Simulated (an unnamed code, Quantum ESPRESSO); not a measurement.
# Work function of Os(0001), 4 layers, one monolayer of O on fcc sites, part 4 of 6

How much energy does it take to lift an electron out of Os(0001), 4 layers, one monolayer of O on fcc sites, and how far do the settings matter?

Quantum ESPRESSO 7.5; plane-wave DFT, PBE, GBRV ultrasoft pseudopotentials; geometry and cross-check by the unnamed code with PAW datasets.

So far. Step 8 (SCF with pw.x: open boundaries by the effective …): The upper level is 6.330 eV against 6.338 eV from the periodic run.

**9. Self-consistent run: PBEsol, GBRV ultrasoft**

Next, another level on the same atoms.

Level of this step: plane-wave DFT, PBEsol, GBRV ultrasoft pseudopotentials (Quantum ESPRESSO 7.5).

Contents of gbrv-pbesol.in:

```
&control
  prefix = 'gbrv-pbesol'
  outdir = './out'
  pseudo_dir = './pseudo'
  calculation = 'scf'
  tprnfor = .true.
/
&system
  ibrav = 0
  nat = 5
  ntyp = 2
  ecutwfc = 40
  ecutrho = 200
  occupations = 'smearing'
  smearing = 'mv'
  degauss = 0.02
  assume_isolated = 'esm'
  esm_bc = 'bc1'
/
&electrons
  conv_thr = 1e-07
  mixing_beta = 0.4
  electron_maxstep = 120
  mixing_mode = 'local-TF'
/
ATOMIC_SPECIES
  Os  190.2300  os_pbesol_v1.2.uspp.F.UPF
  O   15.9990  o_pbesol_v1.2.uspp.F.UPF
CELL_PARAMETERS angstrom
  2.74000000001769 0.00000000000000 0.00000000000000
  1.37000000000884 2.37290960638468 0.00000000000000
  0.00000000000000 0.00000000000000 25.48969000000000
ATOMIC_POSITIONS crystal
  Os  0.666666666667 0.666666666667 -0.154676097915
  Os  -0.000000000000 -0.000000000000 -0.069809236115
  Os  0.666666666667 0.666666666667 0.014510644119
  Os  -0.000000000000 -0.000000000000 0.104840741315
  O   0.333333333333 0.333333333333 0.154676097915
K_POINTS automatic
  12 12 1 0 0 0
```

The run is started by

```sh
$ OMP_NUM_THREADS=1 mpirun -n 4 pw.x -nk 4 -in gbrv-pbesol.in > gbrv-pbesol.out
```

What it wrote:

```text
[banner, memory and clock lines left out]
Program PWSCF v.7.5 starts
[citation notice left out]

[...]
Message from routine setup:
[...]
bravais-lattice index     =            0
     lattice parameter (alat)  =       5.1778  a.u.
     unit-cell volume          =    1118.3891 (a.u.)^3
     number of atoms/cell      =            5
     number of atomic types    =            2
     number of electrons       =        70.00
     number of Kohn-Sham states=           42
     kinetic-energy cutoff     =      40.0000  Ry
     charge density cutoff     =     200.0000  Ry
     scf convergence threshold =      1.0E-07
     mixing beta               =       0.4000
     number of iterations used =            8  local-TF  mixing
     Exchange-correlation= SLA  PW   PSX  PSC
                           (   1   4  10   8   0   0   0)

     Effective Screening Medium Method
     Boundary Conditions: Vacuum-Slab-Vacuum
     total charge in unit cell        =   0.0000
     grid points for fit at edges     =        4

[...]
PseudoPot. # 1 for Os read from file:
     ./pseudo/os_pbesol_v1.2.uspp.F.UPF
     Pseudo is Ultrasoft + core correction, Zval = 16.0
     Generated by new atomic code, or converted to UPF format
     Using radial grid of  983 points,  8 beta functions with:
                l(1) =   0
                l(2) =   0
                l(3) =   1
                l(4) =   1
                l(5) =   2
                l(6) =   2
                l(7) =   3
                l(8) =   3
     Q(r) pseudized with  8 coefficients,  rinner =    1.150   1.150   1.150
                                                       1.150   1.150   1.150
                                                       1.150

     PseudoPot. # 2 for O  read from file:
     ./pseudo/o_pbesol_v1.2.uspp.F.UPF
     Pseudo is Ultrasoft + core correction, Zval =  6.0
     Generated by new atomic code, or converted to UPF format
     Using radial grid of  737 points,  5 beta functions with:
                l(1) =   0
                l(2) =   0
                l(3) =   1
                l(4) =   1
                l(5) =   2
     Q(r) pseudized with  8 coefficients,  rinner =    0.900   0.900   0.900
                                                       0.900   0.900

     atomic species   valence    mass     pseudopotential
     Os               16.00   190.23000     Os( 1.00)
     O                 6.00    15.99900     O ( 1.00)

      6 Sym. Ops. (no inversion) found

[...]
number of k points=    19  Marzari-Vanderbilt smearing, width (Ry)=  0.0200
[...]
Dense  grid:    53443 G-vectors     FFT dimensions: (  24,  24, 225)

     Smooth grid:    38353 G-vectors     FFT dimensions: (  24,  24, 200)

     Initial potential from superposition of free atoms

     starting charge      67.9999, renormalised to      70.0000

     negative rho (up, down):  5.044E-01 0.000E+00
     Starting wfcs are   56 randomized atomic wfcs

     Self-consistent Calculation

     iteration #  1     ecut=    40.00 Ry     beta= 0.40
     Davidson diagonalization with overlap
     c_bands:  1 eigenvalues not converged
     ethr =  1.00E-02,  avg # of iterations =  7.7

     negative rho (up, down):  5.131E-01 0.000E+00

     total energy              =    -824.16873015 Ry
     estimated scf accuracy    <     403.68290252 Ry

     iteration #  2     ecut=    40.00 Ry     beta= 0.40
[...]
negative rho (up, down):  5.173E-01 0.000E+00

[...]
total energy              =    -824.63688553 Ry
     estimated scf accuracy    <      70.89680150 Ry

     iteration #  3     ecut=    40.00 Ry     beta= 0.40
[...]
negative rho (up, down):  5.189E-01 0.000E+00

[...]
total energy              =    -824.78650763 Ry
     estimated scf accuracy    <      20.60341683 Ry

     iteration #  4     ecut=    40.00 Ry     beta= 0.40
[...]
negative rho (up, down):  5.173E-01 0.000E+00

[...]
total energy              =    -824.39821817 Ry
     estimated scf accuracy    <       9.54875102 Ry

     iteration #  5     ecut=    40.00 Ry     beta= 0.40
[...]
negative rho (up, down):  5.144E-01 0.000E+00

[...]
total energy              =    -825.76021816 Ry
     estimated scf accuracy    <       0.37790762 Ry

     iteration #  6     ecut=    40.00 Ry     beta= 0.40
[...]
c_bands:  3 eigenvalues not converged
     c_bands:  4 eigenvalues not converged
     c_bands:  4 eigenvalues not converged
     c_bands:  4 eigenvalues not converged
     c_bands:  4 eigenvalues not converged
[...]
negative rho (up, down):  5.158E-01 0.000E+00

[...]
total energy              =    -828.27584531 Ry
     estimated scf accuracy    <      63.11279578 Ry

[...]
iteration # 46     ecut=    40.00 Ry     beta= 0.40
[...]
negative rho (up, down):  4.995E-01 0.000E+00

[...]
total energy              =    -826.31607166 Ry
     estimated scf accuracy    <       0.00000080 Ry

     iteration # 47     ecut=    40.00 Ry     beta= 0.40
[...]
negative rho (up, down):  4.995E-01 0.000E+00

[...]
total energy              =    -826.31602466 Ry
     estimated scf accuracy    <       0.00000040 Ry

     iteration # 48     ecut=    40.00 Ry     beta= 0.40
[...]
negative rho (up, down):  4.995E-01 0.000E+00

[...]
total energy              =    -826.31603988 Ry
     estimated scf accuracy    <       0.00000041 Ry

     iteration # 49     ecut=    40.00 Ry     beta= 0.40
[...]
negative rho (up, down):  4.995E-01 0.000E+00

[...]
End of self-consistent calculation

          k = 0.0000 0.0000 0.0000 (  4765 PWs)   bands (ev):

   -93.4662 -92.7855 -92.4982 -92.3167 -52.9004 -52.4514 -52.4514 -52.4293
   -51.8077 -51.7600 -51.7600 -51.5185 -51.4666 -51.4666 -51.2279 -51.2279
   -26.5036 -16.2280 -14.9539 -14.1496 -13.4619 -11.7978 -11.7978 -10.1815
    -9.1491  -9.1491  -8.9853  -8.8772  -8.8772  -8.4657  -8.1922  -8.1922
    -8.1547  -7.6397  -7.6397  -6.7079  -6.7079  -6.0481  -5.4362  -5.4362
    -4.4945  -4.4944

          k = 0.0000 0.0962 0.0000 (  4747 PWs)   bands (ev):

   -93.4624 -92.7815 -92.4947 -92.3131 -52.8898 -52.5076 -52.4637 -52.4138
   -51.8674 -51.7731 -51.7450 -51.5446 -51.4943 -51.4776 -51.2743 -51.2392
   -26.4420 -15.9675 -14.7268 -13.9042 -13.1940 -12.1419 -11.7190 -10.1504
    -9.4747  -9.1567  -9.0159  -8.9347  -8.7100  -8.6964  -8.2880  -8.0626
    -8.0296  -7.7829  -7.6220  -6.9361  -6.7290  -6.3916  -5.4259  -5.2944
    -4.4597  -4.2882

[...]
the Fermi energy is    -5.9916 ev

!    total energy              =    -826.31601447 Ry
     estimated scf accuracy    <       0.00000003 Ry
     smearing contrib. (-TS)   =       0.00096208 Ry
     internal energy E=F+TS    =    -826.31697655 Ry

     The total energy is F=E-TS. E is the sum of the following terms:
     one-electron contribution =   15594.64997021 Ry
     hartree contribution      =   -7825.99415060 Ry
     xc contribution           =    -155.92915492 Ry
     ewald contribution        =   -8439.04364124 Ry

     convergence has been achieved in  49 iterations

     negative rho (up, down):  4.995E-01 0.000E+00

     Forces acting on atoms (cartesian axes, Ry/au):

     atom    1 type  1   force =     0.00000000    0.00000000    0.05444328
     atom    2 type  1   force =     0.00000000    0.00000000   -0.03539319
     atom    3 type  1   force =     0.00000000    0.00000000   -0.00302054
     atom    4 type  1   force =     0.00000000    0.00000000    0.00068911
     atom    5 type  2   force =     0.00000000    0.00000000   -0.01683150

     Total force =     0.067154     Total SCF correction =     0.001305

[...]
```

Numbers from this step:

- free energy: -11242.6021 eV
- Fermi energy: -5.992 eV
- vacuum line at the lower end of the cell, over the Fermi level: 5.610 eV
- vacuum line at the upper end of the cell, over the Fermi level: 6.373 eV

The potential energy, planar mean oscillates, so the rows of the table below give means over windows of 1.13 Å about each position, cut where the curve ends. Its maxima inside the range that stand out by 2 % of the span (Å: eV): -4.0: -10.4, -2.8: -2.56, -1.8: -11.1, -0.7: -2.86, 0.3: -10.8, 1.5: -1.46, 2.6: -12.0, 3.5: -9.54. Its minima: -4.3: -13.4, -3.5: -13.8, -2.1: -14.3, -1.4: -14.3, 0.0: -14.0, 0.8: -14.1, 2.3: -14.9, 3.1: -15.6, 3.9: -10.8.

Electrostatic potential energy of an electron; zero at the Fermi level. The potential energy, planar mean by z; means over each step:

```csv
z (Å),"potential energy, planar mean (eV)"
-12.12,5.61
-11.00,5.61
-9.87,5.61
-8.74,5.61
-7.61,5.60
-6.48,5.46
-5.35,2.62
-4.22,-10.9
-3.09,-7.25
-1.96,-12.3
-0.83,-7.26
0.30,-12.5
1.43,-5.31
2.56,-13.4
3.69,-10.2
4.82,4.13
5.95,6.34
7.08,6.37
8.21,6.37
9.34,6.37
10.47,6.37
11.60,6.37
```

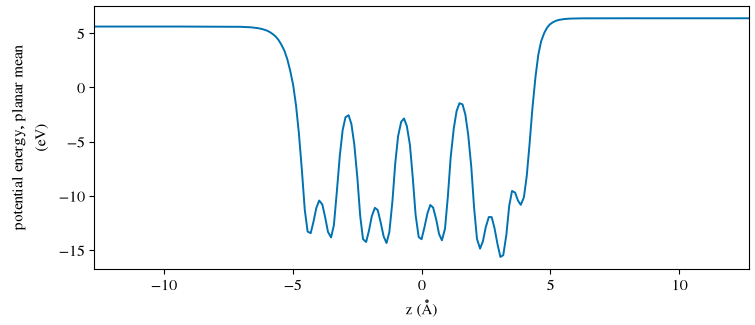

Potential energy, planar mean against z.

The upper face goes from 6.330 eV (PBE, GBRV) to 6.373 eV, a change of +0.043 eV.

**10. Self-consistent run: PBEsol, PseudoDojo norm-conserving**

Level of this step: plane-wave DFT, PBEsol, PseudoDojo norm-conserving pseudopotentials (Quantum ESPRESSO 7.5).

dojo-pbesol.in, as its differences from the input of step 9:

```diff
@@ -1,3 +1,3 @@
 &control
-  prefix = 'gbrv-pbesol'
+  prefix = 'dojo-pbesol'
   outdir = './out'
@@ -11,4 +11,4 @@
   ntyp = 2
-  ecutwfc = 40
-  ecutrho = 200
+  ecutwfc = 72
+  ecutrho = 288
   occupations = 'smearing'
@@ -26,4 +26,4 @@
 ATOMIC_SPECIES
-  Os  190.2300  os_pbesol_v1.2.uspp.F.UPF
-  O   15.9990  o_pbesol_v1.2.uspp.F.UPF
+  Os  190.2300  Os.dojo-sr-pbesol-0.4.1-standard.upf
+  O   15.9990  O.dojo-sr-pbesol-0.4.1-standard.upf
 CELL_PARAMETERS angstrom
```

The run is started by

```sh
$ OMP_NUM_THREADS=1 mpirun -n 4 pw.x -nk 4 -in dojo-pbesol.in > dojo-pbesol.out
```

What it wrote:

```text
[banner, memory and clock lines left out]
Program PWSCF v.7.5 starts
[citation notice left out]

[...]
Message from routine setup:
[...]
bravais-lattice index     =            0
     lattice parameter (alat)  =       5.1778  a.u.
     unit-cell volume          =    1118.3891 (a.u.)^3
     number of atoms/cell      =            5
     number of atomic types    =            2
     number of electrons       =        70.00
     number of Kohn-Sham states=           42
     kinetic-energy cutoff     =      72.0000  Ry
     charge density cutoff     =     288.0000  Ry
     scf convergence threshold =      1.0E-07
     mixing beta               =       0.4000
     number of iterations used =            8  local-TF  mixing
     Exchange-correlation= PBESOL
                           (   1   4  10   8   0   0   0)

     Effective Screening Medium Method
     Boundary Conditions: Vacuum-Slab-Vacuum
     total charge in unit cell        =   0.0000
     grid points for fit at edges     =        4

[...]
PseudoPot. # 1 for Os read from file:
     ./pseudo/Os.dojo-sr-pbesol-0.4.1-standard.upf
     Pseudo is Norm-conserving + core correction, Zval = 16.0
     Generated using ONCVPSP code by D. R. Hamann
     Using radial grid of 1328 points,  8 beta functions with:
                l(1) =   0
                l(2) =   0
                l(3) =   1
                l(4) =   1
                l(5) =   2
                l(6) =   2
                l(7) =   3
                l(8) =   3

     PseudoPot. # 2 for O  read from file:
     ./pseudo/O.dojo-sr-pbesol-0.4.1-standard.upf
     Pseudo is Norm-conserving + core correction, Zval =  6.0
     Generated using ONCVPSP code by D. R. Hamann
     Using radial grid of  936 points,  5 beta functions with:
                l(1) =   0
                l(2) =   0
                l(3) =   1
                l(4) =   1
                l(5) =   2

     atomic species   valence    mass     pseudopotential
     Os               16.00   190.23000     Os( 1.00)
     O                 6.00    15.99900     O ( 1.00)

      6 Sym. Ops. (no inversion) found

[...]
number of k points=    19  Marzari-Vanderbilt smearing, width (Ry)=  0.0200
[...]
Dense  grid:    91917 G-vectors     FFT dimensions: (  27,  27, 270)

     Initial potential from superposition of free atoms

     starting charge      69.9992, renormalised to      70.0000

     negative rho (up, down):  7.846E-05 0.000E+00
     Starting wfcs are   44 randomized atomic wfcs

     Self-consistent Calculation

     iteration #  1     ecut=    72.00 Ry     beta= 0.40
     Davidson diagonalization with overlap
     ethr =  1.00E-02,  avg # of iterations =  4.3

     Threshold (ethr) on eigenvalues was too large:
     Diagonalizing with lowered threshold

     Davidson diagonalization with overlap
     ethr =  9.53E-04,  avg # of iterations =  9.8

     negative rho (up, down):  4.956E-06 0.000E+00

     total energy              =    -841.96027318 Ry
     estimated scf accuracy    <       0.70335233 Ry

     iteration #  2     ecut=    72.00 Ry     beta= 0.40
[...]
total energy              =    -841.95784337 Ry
     estimated scf accuracy    <       0.17215207 Ry

     iteration #  3     ecut=    72.00 Ry     beta= 0.40
[...]
total energy              =    -842.07464930 Ry
     estimated scf accuracy    <       0.09820434 Ry

     iteration #  4     ecut=    72.00 Ry     beta= 0.40
[...]
negative rho (up, down):  1.250E-03 0.000E+00

[...]
total energy              =    -842.05469377 Ry
     estimated scf accuracy    <       0.09349748 Ry

     iteration #  5     ecut=    72.00 Ry     beta= 0.40
[...]
negative rho (up, down):  2.495E-03 0.000E+00

[...]
total energy              =    -842.05411083 Ry
     estimated scf accuracy    <       0.03200572 Ry

     iteration #  6     ecut=    72.00 Ry     beta= 0.40
[...]
negative rho (up, down):  1.265E-03 0.000E+00

[...]
total energy              =    -842.06910283 Ry
     estimated scf accuracy    <       0.01531539 Ry

[...]
iteration # 25     ecut=    72.00 Ry     beta= 0.40
[...]
negative rho (up, down):  1.926E-06 0.000E+00

[...]
total energy              =    -842.07497307 Ry
     estimated scf accuracy    <       0.00000040 Ry

     iteration # 26     ecut=    72.00 Ry     beta= 0.40
[...]
c_bands:  1 eigenvalues not converged
[...]
negative rho (up, down):  9.747E-07 0.000E+00

[...]
total energy              =    -842.07497740 Ry
     estimated scf accuracy    <       0.00000016 Ry

     iteration # 27     ecut=    72.00 Ry     beta= 0.40
[...]
negative rho (up, down):  7.783E-07 0.000E+00

[...]
total energy              =    -842.07498031 Ry
     estimated scf accuracy    <       0.00000019 Ry

     iteration # 28     ecut=    72.00 Ry     beta= 0.40
[...]
End of self-consistent calculation

          k = 0.0000 0.0000 0.0000 ( 11381 PWs)   bands (ev):

   -93.4996 -92.8131 -92.5273 -92.3480 -52.9275 -52.4739 -52.4739 -52.4511
   -51.8298 -51.7807 -51.7807 -51.5409 -51.4884 -51.4884 -51.2508 -51.2508
   -26.5195 -16.2426 -14.9604 -14.1618 -13.4784 -11.8100 -11.8100 -10.1984
    -9.1659  -9.1659  -9.0027  -8.8945  -8.8945  -8.4818  -8.2092  -8.2092
    -8.1723  -7.6555  -7.6555  -6.7265  -6.7265  -6.0655  -5.4569  -5.4567
    -4.5153  -4.5115

          k = 0.0000 0.0962 0.0000 ( 11428 PWs)   bands (ev):

   -93.4958 -92.8091 -92.5238 -92.3445 -52.9170 -52.5299 -52.4862 -52.4357
   -51.8887 -51.7938 -51.7664 -51.5668 -51.5163 -51.4994 -51.2971 -51.2620
   -26.4582 -15.9821 -14.7333 -13.9163 -13.2105 -12.1536 -11.7314 -10.1664
    -9.4913  -9.1734  -9.0333  -8.9516  -8.7273  -8.7131  -8.3038  -8.0791
    -8.0477  -7.7990  -7.6384  -6.9540  -6.7472  -6.4101  -5.4463  -5.3163
    -4.4813  -4.3136

[...]
the Fermi energy is    -6.0094 ev

!    total energy              =    -842.07497078 Ry
     estimated scf accuracy    <       0.00000004 Ry
     smearing contrib. (-TS)   =       0.00094938 Ry
     internal energy E=F+TS    =    -842.07592015 Ry

     The total energy is F=E-TS. E is the sum of the following terms:
     one-electron contribution =   15592.69127847 Ry
     hartree contribution      =   -7823.59750754 Ry
     xc contribution           =    -172.12604985 Ry
     ewald contribution        =   -8439.04364124 Ry

     convergence has been achieved in  28 iterations

     Forces acting on atoms (cartesian axes, Ry/au):

     atom    1 type  1   force =     0.00000000    0.00000000    0.05458229
     atom    2 type  1   force =     0.00000000    0.00000000   -0.03488396
     atom    3 type  1   force =     0.00000000    0.00000000   -0.00298498
     atom    4 type  1   force =     0.00000000    0.00000000    0.00486858
     atom    5 type  2   force =    -0.00000000   -0.00000000   -0.02169576

     Total force =     0.068552     Total SCF correction =     0.001764

[...]
```

Read from the output:

```
free energy                                                    : -11457.0136 eV
Fermi energy                                                   : -6.009 eV
vacuum line at the lower end of the cell, over the Fermi level : 5.614 eV
vacuum line at the upper end of the cell, over the Fermi level : 6.405 eV
```

The potential energy, planar mean oscillates, so the rows of the table below give means over windows of 1 Å about each position, cut where the curve ends. Its maxima inside the range that stand out by 2 % of the span (Å: eV): -2.8: -2.56, -0.7: -2.91, 1.5: -1.40. Its minima: -4.0: -38.7, -1.8: -39.4, 0.4: -39.2, 2.6: -40.1.

Electrostatic potential energy of an electron; zero at the Fermi level. The potential energy, planar mean by z; means over each step:

```csv
z (Å),"potential energy, planar mean (eV)"
-12,5.61
-11,5.61
-10,5.61
-9,5.61
-8,5.61
-7,5.58
-6,5.11
-5,-1.34
-4,-30.2
-3,-7.01
-2,-28.5
-1,-10.6
0,-24.1
1,-14.7
2,-13.7
3,-27.1
4,-5.87
5,5.44
6,6.38
7,6.40
8,6.41
9,6.41
10,6.41
11,6.41
12,6.41
```

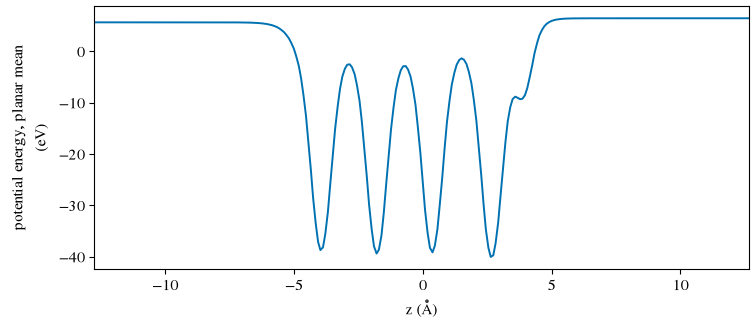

Potential energy, planar mean against z.

The upper face goes from 6.330 eV (PBE, GBRV) to 6.405 eV, a change of +0.075 eV.

(Part 4 of 6 ends here.)

[Logs are printed without paths, hosts, clocks, repeated set-up lines and the standing remarks that a program may print on its own settings, such as how far it seeks lower states.]

[Hosts, paths, dates, database ids (printed as entryN), source tags and the programs' standing remarks are cut or masked in the printed files.]

[Maps of the electrostatic potential energy from the unnamed code leave out the sawtooth potential of an applied field or a dipole correction, so their vacuum need not be flat; planar profiles and work functions include it.]
